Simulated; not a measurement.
**Run report: TiH$_{2}$BrClOF$_{2}$, molecular dynamics (part 1 of 4)**

- system: TiH$_{2}$BrClOF$_{2}$
- method: RKS revPBE/def2-SVP

It belongs to a series of runs on one base structure; here: dynamics from the highest image of the converged band. Figures and captions count atoms from 1; the log counts them from 0 in places.

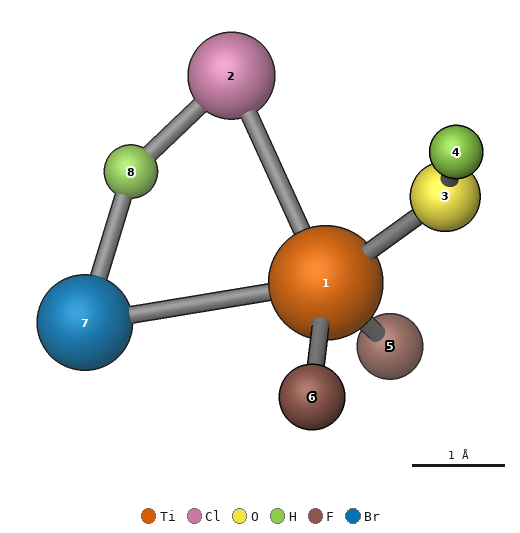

**Figure 1.** The structure as given in the input (ball-and-stick view, seen at a tilt; atoms are numbered from 1 in the order of the input). Sticks mark near contacts. Bond lengths as drawn: Br–H 1.75 Å, Br–Ti 2.72 Å, Cl–H 1.53 Å, Cl–Ti 2.58 Å, F–Ti 1.74 to 1.76 Å, H–O 0.98 Å and O–Ti 1.77 Å.

Summary:

| quantity | value |
| --- | --- |
| outcome | finished |
| mean temperature over the second half | 265 K |
| trajectory | 200 steps, 100 fs |
| ensemble | nve |
| temperature in the input | 300.0 K |
| time step | 0.5 fs |
| potential energy (last step) | −113170.1527 eV |
| mean-field energy (last step) | −113170.1527 eV |
| largest force (length of the vector) (last step) | 1.205 eV/Å |
| hardware | 4 threads of Arm Neoverse V2, 24 GiB of memory available, shared host |
| wall time | 5.4 min (CPU time 20 min) |
| peak memory | 0.22 GiB |

Remarks:

So short a trajectory is not equilibrated.

Input file:
```yaml
crystal:
  periodic: [false, false, false]
  atoms:
    - { symbol: Ti, position_ang: [-0.295187, 0.012783, -0.115556] }
    - { symbol: Cl, position_ang: [0.166574, 0.285745, 2.406981] }
    - { symbol: O, position_ang: [1.454901, -0.234174, -0.278456] }
    - { symbol: H, position_ang: [2.065799, -0.979738, -0.130942] }
    - { symbol: F, position_ang: [-0.579754, 1.594936, -0.788251] }
    - { symbol: F, position_ang: [-0.854876, -1.194405, -1.260838] }
    - { symbol: Br, position_ang: [-2.650331, -0.422713, 1.173838] }
    - { symbol: H, position_ang: [-1.320026, -0.014535, 2.235223] }
basis:
  gaussian: { orbitals: def2-SVP }
hamiltonian:
  xc: revpbe
md:
  timestep: 0.5
  n_steps: 200
  ensemble: nve
  temperature: 300.0
  initial_velocities: maxwell_boltzmann
  seed: 8023
```

Launch command:
```bash
dft run input.yaml --threads 4 --pin off --max-ram 5120MiB --backend cpu --events-out ev --progress --plain --runs-dir out
```

Log:
```
Engine: dft, aarch64-unknown-linux-gnu
Functional definition: revPBE
  parameter kappa = 1.245
  parameter beta = 0.06672455060314922
  exchange = pbe_x(kappa = kappa, mu = beta*pi^2/3)
  correlation = pbe_c(beta = beta)
1475 factors; their error is unknown
mean field evaluation 1: about -113159.8720 eV, gradient 7.7e1 eV
mean field evaluation 2: about -112715.8145 eV, gradient 4.6e2 eV
mean field evaluation 4: about -113163.1602 eV, gradient 6.4e1 eV
mean field evaluation 8: about -113170.2684 eV, gradient 1.8e0 eV
mean field evaluation 16: about -113170.1813 eV, gradient 1.9e-3 eV
mean field -113170.18130068 eV, -4158.9274532961 hartree, gradient 7.2e-5 eV, S^2 0.000000; 0 other end points of the search recorded, 0 dependent functions left out
the calculation of the forces begins
reference -113170.18142380 eV, -4158.9274578204 hartree; 51, 51 occupied and 82, 82 virtual orbitals, 1475 factors
md step     0: t =     0.00 fs  T =   300.0 K  F+E_penalty+E_count = -113170.18130068 eV  E_kin = 0.232668 eV  conserved = -113169.94863268 eV  (31 SCF iters)
these checks for a lower state are left out or cut short: starts, cluster_reference, orbital_swaps, neighbouring_geometries, increment
1475 factors; their error is unknown
mean field -113170.17891209 eV, -4158.9273655169 hartree, gradient 2.1e-5 eV, S^2 0.000000; 0 other end points of the search recorded, 0 dependent functions left out
the calculation of the forces begins
reference -113170.17903512 eV, -4158.9273700382 hartree; 51, 51 occupied and 82, 82 virtual orbitals, 1475 factors
md step     1: t =     0.50 fs  T =   297.0 K  F+E_penalty+E_count = -113170.17891209 eV  E_kin = 0.230352 eV  conserved = -113169.94856057 eV  (31 SCF iters)
[... from here on the SCF iterations and repeated set-up lines of each step are left out, up to the last step ...]
md step     2: t =     1.00 fs  T =   289.2 K  F+E_penalty+E_count = -113170.17269991 eV  E_kin = 0.224284 eV  conserved = -113169.94841560 eV  (32 SCF iters)
md step     3: t =     1.50 fs  T =   279.3 K  F+E_penalty+E_count = -113170.16489573 eV  E_kin = 0.216630 eV  conserved = -113169.94826553 eV  (32 SCF iters)
md step     4: t =     2.00 fs  T =   270.4 K  F+E_penalty+E_count = -113170.15785569 eV  E_kin = 0.209690 eV  conserved = -113169.94816589 eV  (33 SCF iters)
md step     5: t =     2.50 fs  T =   264.3 K  F+E_penalty+E_count = -113170.15316130 eV  E_kin = 0.205012 eV  conserved = -113169.94814947 eV  (32 SCF iters)
md step     6: t =     3.00 fs  T =   261.6 K  F+E_penalty+E_count = -113170.15110186 eV  E_kin = 0.202884 eV  conserved = -113169.94821827 eV  (33 SCF iters)
md step     7: t =     3.50 fs  T =   260.8 K  F+E_penalty+E_count = -113170.15062676 eV  E_kin = 0.202279 eV  conserved = -113169.94834788 eV  (33 SCF iters)
md step     8: t =     4.00 fs  T =   259.5 K  F+E_penalty+E_count = -113170.14975222 eV  E_kin = 0.201266 eV  conserved = -113169.94848611 eV  (33 SCF iters)
md step     9: t =     4.50 fs  T =   255.1 K  F+E_penalty+E_count = -113170.14638669 eV  E_kin = 0.197819 eV  conserved = -113169.94856760 eV  (33 SCF iters)
md step    10: t =     5.00 fs  T =   246.1 K  F+E_penalty+E_count = -113170.13937159 eV  E_kin = 0.190838 eV  conserved = -113169.94853376 eV  (33 SCF iters)
md step    11: t =     5.50 fs  T =   233.3 K  F+E_penalty+E_count = -113170.12934382 eV  E_kin = 0.180968 eV  conserved = -113169.94837563 eV  (33 SCF iters)
md step    12: t =     6.00 fs  T =   220.1 K  F+E_penalty+E_count = -113170.11882563 eV  E_kin = 0.170667 eV  conserved = -113169.94815861 eV  (34 SCF iters)
md step    13: t =     6.50 fs  T =   210.4 K  F+E_penalty+E_count = -113170.11118357 eV  E_kin = 0.163181 eV  conserved = -113169.94800214 eV  (34 SCF iters)
md step    14: t =     7.00 fs  T =   207.3 K  F+E_penalty+E_count = -113170.10881474 eV  E_kin = 0.160812 eV  conserved = -113169.94800317 eV  (34 SCF iters)
md step    15: t =     7.50 fs  T =   210.9 K  F+E_penalty+E_count = -113170.11170195 eV  E_kin = 0.163540 eV  conserved = -113169.94816148 eV  (34 SCF iters)
md step    16: t =     8.00 fs  T =   218.0 K  F+E_penalty+E_count = -113170.11741759 eV  E_kin = 0.169038 eV  conserved = -113169.94837987 eV  (34 SCF iters)
md step    17: t =     8.50 fs  T =   224.4 K  F+E_penalty+E_count = -113170.12257408 eV  E_kin = 0.174035 eV  conserved = -113169.94853877 eV  (34 SCF iters)
md step    18: t =     9.00 fs  T =   227.0 K  F+E_penalty+E_count = -113170.12463988 eV  E_kin = 0.176067 eV  conserved = -113169.94857272 eV  (33 SCF iters)
md step    19: t =     9.50 fs  T =   225.0 K  F+E_penalty+E_count = -113170.12298066 eV  E_kin = 0.174489 eV  conserved = -113169.94849141 eV  (34 SCF iters)
md step    20: t =    10.00 fs  T =   219.7 K  F+E_penalty+E_count = -113170.11876549 eV  E_kin = 0.170413 eV  conserved = -113169.94835216 eV  (34 SCF iters)
md step    21: t =    10.50 fs  T =   213.9 K  F+E_penalty+E_count = -113170.11410811 eV  E_kin = 0.165887 eV  conserved = -113169.94822144 eV  (34 SCF iters)
md step    22: t =    11.00 fs  T =   210.0 K  F+E_penalty+E_count = -113170.11102182 eV  E_kin = 0.162872 eV  conserved = -113169.94815018 eV  (34 SCF iters)
md step    23: t =    11.50 fs  T =   209.4 K  F+E_penalty+E_count = -113170.11059922 eV  E_kin = 0.162435 eV  conserved = -113169.94816391 eV  (34 SCF iters)
md step    24: t =    12.00 fs  T =   211.9 K  F+E_penalty+E_count = -113170.11260123 eV  E_kin = 0.164342 eV  conserved = -113169.94825921 eV  (34 SCF iters)
md step    25: t =    12.50 fs  T =   215.5 K  F+E_penalty+E_count = -113170.11551242 eV  E_kin = 0.167108 eV  conserved = -113169.94840450 eV  (33 SCF iters)
md step    26: t =    13.00 fs  T =   217.3 K  F+E_penalty+E_count = -113170.11705767 eV  E_kin = 0.168514 eV  conserved = -113169.94854327 eV  (33 SCF iters)
md step    27: t =    13.50 fs  T =   214.7 K  F+E_penalty+E_count = -113170.11510947 eV  E_kin = 0.166502 eV  conserved = -113169.94860747 eV  (33 SCF iters)
md step    28: t =    14.00 fs  T =   206.6 K  F+E_penalty+E_count = -113170.10874651 eV  E_kin = 0.160199 eV  conserved = -113169.94854707 eV  (33 SCF iters)
md step    29: t =    14.50 fs  T =   194.2 K  F+E_penalty+E_count = -113170.09898592 eV  E_kin = 0.150616 eV  conserved = -113169.94836970 eV  (33 SCF iters)
md step    30: t =    15.00 fs  T =   181.1 K  F+E_penalty+E_count = -113170.08860876 eV  E_kin = 0.140450 eV  conserved = -113169.94815912 eV  (33 SCF iters)
md step    31: t =    15.50 fs  T =   171.3 K  F+E_penalty+E_count = -113170.08085484 eV  E_kin = 0.132818 eV  conserved = -113169.94803656 eV  (33 SCF iters)
md step    32: t =    16.00 fs  T =   167.0 K  F+E_penalty+E_count = -113170.07759437 eV  E_kin = 0.129517 eV  conserved = -113169.94807688 eV  (34 SCF iters)
md step    33: t =    16.50 fs  T =   167.6 K  F+E_penalty+E_count = -113170.07821460 eV  E_kin = 0.129966 eV  conserved = -113169.94824883 eV  (34 SCF iters)
md step    34: t =    17.00 fs  T =   169.7 K  F+E_penalty+E_count = -113170.08008105 eV  E_kin = 0.131640 eV  conserved = -113169.94844106 eV  (34 SCF iters)
md step    35: t =    17.50 fs  T =   169.8 K  F+E_penalty+E_count = -113170.08020659 eV  E_kin = 0.131662 eV  conserved = -113169.94854482 eV  (35 SCF iters)
md step    36: t =    18.00 fs  T =   165.5 K  F+E_penalty+E_count = -113170.07691202 eV  E_kin = 0.128393 eV  conserved = -113169.94851935 eV  (35 SCF iters)
md step    37: t =    18.50 fs  T =   157.4 K  F+E_penalty+E_count = -113170.07050237 eV  E_kin = 0.122109 eV  conserved = -113169.94839367 eV  (34 SCF iters)
md step    38: t =    19.00 fs  T =   147.8 K  F+E_penalty+E_count = -113170.06285973 eV  E_kin = 0.114625 eV  conserved = -113169.94823501 eV  (33 SCF iters)
md step    39: t =    19.50 fs  T =   139.7 K  F+E_penalty+E_count = -113170.05643355 eV  E_kin = 0.108325 eV  conserved = -113169.94810843 eV  (34 SCF iters)
md step    40: t =    20.00 fs  T =   135.6 K  F+E_penalty+E_count = -113170.05320459 eV  E_kin = 0.105146 eV  conserved = -113169.94805834 eV  (34 SCF iters)
md step    41: t =    20.50 fs  T =   136.5 K  F+E_penalty+E_count = -113170.05396096 eV  E_kin = 0.105859 eV  conserved = -113169.94810162 eV  (34 SCF iters)
md step    42: t =    21.00 fs  T =   141.6 K  F+E_penalty+E_count = -113170.05802381 eV  E_kin = 0.109798 eV  conserved = -113169.94822556 eV  (34 SCF iters)
md step    43: t =    21.50 fs  T =   148.4 K  F+E_penalty+E_count = -113170.06345437 eV  E_kin = 0.115066 eV  conserved = -113169.94838864 eV  (34 SCF iters)
md step    44: t =    22.00 fs  T =   153.7 K  F+E_penalty+E_count = -113170.06772357 eV  E_kin = 0.119196 eV  conserved = -113169.94852785 eV  (34 SCF iters)
md step    45: t =    22.50 fs  T =   154.9 K  F+E_penalty+E_count = -113170.06872428 eV  E_kin = 0.120150 eV  conserved = -113169.94857462 eV  (34 SCF iters)
md step    46: t =    23.00 fs  T =   151.3 K  F+E_penalty+E_count = -113170.06582030 eV  E_kin = 0.117329 eV  conserved = -113169.94849123 eV  (34 SCF iters)
md step    47: t =    23.50 fs  T =   144.5 K  F+E_penalty+E_count = -113170.06038083 eV  E_kin = 0.112073 eV  conserved = -113169.94830803 eV  (34 SCF iters)
md step    48: t =    24.00 fs  T =   138.1 K  F+E_penalty+E_count = -113170.05526363 eV  E_kin = 0.107136 eV  conserved = -113169.94812731 eV  (33 SCF iters)
md step    49: t =    24.50 fs  T =   135.6 K  F+E_penalty+E_count = -113170.05324137 eV  E_kin = 0.105175 eV  conserved = -113169.94806661 eV  (33 SCF iters)
md step    50: t =    25.00 fs  T =   138.1 K  F+E_penalty+E_count = -113170.05524393 eV  E_kin = 0.107073 eV  conserved = -113169.94817105 eV  (33 SCF iters)
md step    51: t =    25.50 fs  T =   143.5 K  F+E_penalty+E_count = -113170.05968600 eV  E_kin = 0.111309 eV  conserved = -113169.94837735 eV  (33 SCF iters)
md step    52: t =    26.00 fs  T =   148.1 K  F+E_penalty+E_count = -113170.06341052 eV  E_kin = 0.114847 eV  conserved = -113169.94856401 eV  (33 SCF iters)
md step    53: t =    26.50 fs  T =   148.1 K  F+E_penalty+E_count = -113170.06351813 eV  E_kin = 0.114880 eV  conserved = -113169.94863769 eV  (33 SCF iters)
md step    54: t =    27.00 fs  T =   142.1 K  F+E_penalty+E_count = -113170.05880998 eV  E_kin = 0.110229 eV  conserved = -113169.94858080 eV  (33 SCF iters)
md step    55: t =    27.50 fs  T =   131.1 K  F+E_penalty+E_count = -113170.05011191 eV  E_kin = 0.101673 eV  conserved = -113169.94843857 eV  (33 SCF iters)
md step    56: t =    28.00 fs  T =   117.8 K  F+E_penalty+E_count = -113170.03961859 eV  E_kin = 0.091339 eV  conserved = -113169.94827991 eV  (33 SCF iters)
md step    57: t =    28.50 fs  T =   105.3 K  F+E_penalty+E_count = -113170.02982921 eV  E_kin = 0.081665 eV  conserved = -113169.94816457 eV  (33 SCF iters)
md step    58: t =    29.00 fs  T =    96.0 K  F+E_penalty+E_count = -113170.02258820 eV  E_kin = 0.074460 eV  conserved = -113169.94812814 eV  (33 SCF iters)
md step    59: t =    29.50 fs  T =    90.7 K  F+E_penalty+E_count = -113170.01849957 eV  E_kin = 0.070322 eV  conserved = -113169.94817757 eV  (33 SCF iters)
md step    60: t =    30.00 fs  T =    88.3 K  F+E_penalty+E_count = -113170.01680486 eV  E_kin = 0.068512 eV  conserved = -113169.94829305 eV  (34 SCF iters)
md step    61: t =    30.50 fs  T =    86.8 K  F+E_penalty+E_count = -113170.01572478 eV  E_kin = 0.067299 eV  conserved = -113169.94842603 eV  (34 SCF iters)
md step    62: t =    31.00 fs  T =    83.5 K  F+E_penalty+E_count = -113170.01323317 eV  E_kin = 0.064722 eV  conserved = -113169.94851130 eV  (34 SCF iters)
md step    63: t =    31.50 fs  T =    76.8 K  F+E_penalty+E_count = -113170.00808556 eV  E_kin = 0.059596 eV  conserved = -113169.94848937 eV  (34 SCF iters)
md step    64: t =    32.00 fs  T =    67.5 K  F+E_penalty+E_count = -113170.00071650 eV  E_kin = 0.052372 eV  conserved = -113169.94834485 eV  (34 SCF iters)
md step    65: t =    32.50 fs  T =    58.4 K  F+E_penalty+E_count = -113169.99342364 eV  E_kin = 0.045287 eV  conserved = -113169.94813695 eV  (34 SCF iters)
md step    66: t =    33.00 fs  T =    53.4 K  F+E_penalty+E_count = -113169.98942037 eV  E_kin = 0.041437 eV  conserved = -113169.94798349 eV  (34 SCF iters)
md step    67: t =    33.50 fs  T =    55.5 K  F+E_penalty+E_count = -113169.99104470 eV  E_kin = 0.043058 eV  conserved = -113169.94798647 eV  (34 SCF iters)
md step    68: t =    34.00 fs  T =    64.6 K  F+E_penalty+E_count = -113169.99824012 eV  E_kin = 0.050088 eV  conserved = -113169.94815252 eV  (34 SCF iters)
md step    69: t =    34.50 fs  T =    77.5 K  F+E_penalty+E_count = -113170.00845917 eV  E_kin = 0.060073 eV  conserved = -113169.94838594 eV  (34 SCF iters)
md step    70: t =    35.00 fs  T =    89.6 K  F+E_penalty+E_count = -113170.01808924 eV  E_kin = 0.069527 eV  conserved = -113169.94856188 eV  (34 SCF iters)
md step    71: t =    35.50 fs  T =    97.7 K  F+E_penalty+E_count = -113170.02434218 eV  E_kin = 0.075734 eV  conserved = -113169.94860787 eV  (34 SCF iters)
md step    72: t =    36.00 fs  T =   100.4 K  F+E_penalty+E_count = -113170.02639966 eV  E_kin = 0.077870 eV  conserved = -113169.94852975 eV  (34 SCF iters)
md step    73: t =    36.50 fs  T =    99.3 K  F+E_penalty+E_count = -113170.02538007 eV  E_kin = 0.076995 eV  conserved = -113169.94838538 eV  (34 SCF iters)
md step    74: t =    37.00 fs  T =    97.0 K  F+E_penalty+E_count = -113170.02347574 eV  E_kin = 0.075231 eV  conserved = -113169.94824470 eV  (33 SCF iters)
md step    75: t =    37.50 fs  T =    96.3 K  F+E_penalty+E_count = -113170.02286040 eV  E_kin = 0.074699 eV  conserved = -113169.94816128 eV  (33 SCF iters)
md step    76: t =    38.00 fs  T =    98.8 K  F+E_penalty+E_count = -113170.02481622 eV  E_kin = 0.076652 eV  conserved = -113169.94816430 eV  (33 SCF iters)
md step    77: t =    38.50 fs  T =   104.5 K  F+E_penalty+E_count = -113170.02927377 eV  E_kin = 0.081022 eV  conserved = -113169.94825215 eV  (33 SCF iters)
md step    78: t =    39.00 fs  T =   111.5 K  F+E_penalty+E_count = -113170.03483551 eV  E_kin = 0.086442 eV  conserved = -113169.94839398 eV  (33 SCF iters)
md step    79: t =    39.50 fs  T =   117.0 K  F+E_penalty+E_count = -113170.03927417 eV  E_kin = 0.090740 eV  conserved = -113169.94853412 eV  (33 SCF iters)
md step    80: t =    40.00 fs  T =   118.4 K  F+E_penalty+E_count = -113170.04043221 eV  E_kin = 0.091829 eV  conserved = -113169.94860349 eV  (34 SCF iters)
md step    81: t =    40.50 fs  T =   114.4 K  F+E_penalty+E_count = -113170.03729496 eV  E_kin = 0.088745 eV  conserved = -113169.94854990 eV  (34 SCF iters)
md step    82: t =    41.00 fs  T =   106.2 K  F+E_penalty+E_count = -113170.03076225 eV  E_kin = 0.082385 eV  conserved = -113169.94837723 eV  (34 SCF iters)
md step    83: t =    41.50 fs  T =    97.2 K  F+E_penalty+E_count = -113170.02353534 eV  E_kin = 0.075370 eV  conserved = -113169.94816551 eV  (34 SCF iters)
md step    84: t =    42.00 fs  T =    91.3 K  F+E_penalty+E_count = -113170.01886657 eV  E_kin = 0.070831 eV  conserved = -113169.94803566 eV  (34 SCF iters)
md step    85: t =    42.50 fs  T =    91.1 K  F+E_penalty+E_count = -113170.01873609 eV  E_kin = 0.070670 eV  conserved = -113169.94806630 eV  (34 SCF iters)
md step    86: t =    43.00 fs  T =    96.0 K  F+E_penalty+E_count = -113170.02268296 eV  E_kin = 0.074451 eV  conserved = -113169.94823193 eV  (34 SCF iters)
md step    87: t =    43.50 fs  T =   102.8 K  F+E_penalty+E_count = -113170.02818643 eV  E_kin = 0.079763 eV  conserved = -113169.94842319 eV  (34 SCF iters)
md step    88: t =    44.00 fs  T =   108.0 K  F+E_penalty+E_count = -113170.03229499 eV  E_kin = 0.083765 eV  conserved = -113169.94853049 eV  (34 SCF iters)
md step    89: t =    44.50 fs  T =   109.3 K  F+E_penalty+E_count = -113170.03329877 eV  E_kin = 0.084789 eV  conserved = -113169.94850950 eV  (34 SCF iters)
md step    90: t =    45.00 fs  T =   107.1 K  F+E_penalty+E_count = -113170.03145166 eV  E_kin = 0.083064 eV  conserved = -113169.94838799 eV  (33 SCF iters)
md step    91: t =    45.50 fs  T =   103.6 K  F+E_penalty+E_count = -113170.02859598 eV  E_kin = 0.080365 eV  conserved = -113169.94823078 eV  (34 SCF iters)
md step    92: t =    46.00 fs  T =   101.9 K  F+E_penalty+E_count = -113170.02717063 eV  E_kin = 0.079067 eV  conserved = -113169.94810388 eV  (34 SCF iters)
md step    93: t =    46.50 fs  T =   104.6 K  F+E_penalty+E_count = -113170.02916544 eV  E_kin = 0.081111 eV  conserved = -113169.94805426 eV  (33 SCF iters)
md step    94: t =    47.00 fs  T =   112.5 K  F+E_penalty+E_count = -113170.03537221 eV  E_kin = 0.087273 eV  conserved = -113169.94809970 eV  (33 SCF iters)
md step    95: t =    47.50 fs  T =   124.9 K  F+E_penalty+E_count = -113170.04508277 eV  E_kin = 0.096852 eV  conserved = -113169.94823058 eV  (34 SCF iters)
md step    96: t =    48.00 fs  T =   139.1 K  F+E_penalty+E_count = -113170.05625455 eV  E_kin = 0.107845 eV  conserved = -113169.94840913 eV  (34 SCF iters)
md step    97: t =    48.50 fs  T =   151.6 K  F+E_penalty+E_count = -113170.06613230 eV  E_kin = 0.117560 eV  conserved = -113169.94857275 eV  (34 SCF iters)
md step    98: t =    49.00 fs  T =   159.3 K  F+E_penalty+E_count = -113170.07223376 eV  E_kin = 0.123580 eV  conserved = -113169.94865390 eV  (33 SCF iters)
md step    99: t =    49.50 fs  T =   160.9 K  F+E_penalty+E_count = -113170.07340607 eV  E_kin = 0.124798 eV  conserved = -113169.94860776 eV  (34 SCF iters)
md step   100: t =    50.00 fs  T =   157.3 K  F+E_penalty+E_count = -113170.07046474 eV  E_kin = 0.122011 eV  conserved = -113169.94845406 eV  (33 SCF iters)
md step   101: t =    50.50 fs  T =   151.6 K  F+E_penalty+E_count = -113170.06586197 eV  E_kin = 0.117581 eV  conserved = -113169.94828069 eV  (33 SCF iters)
```
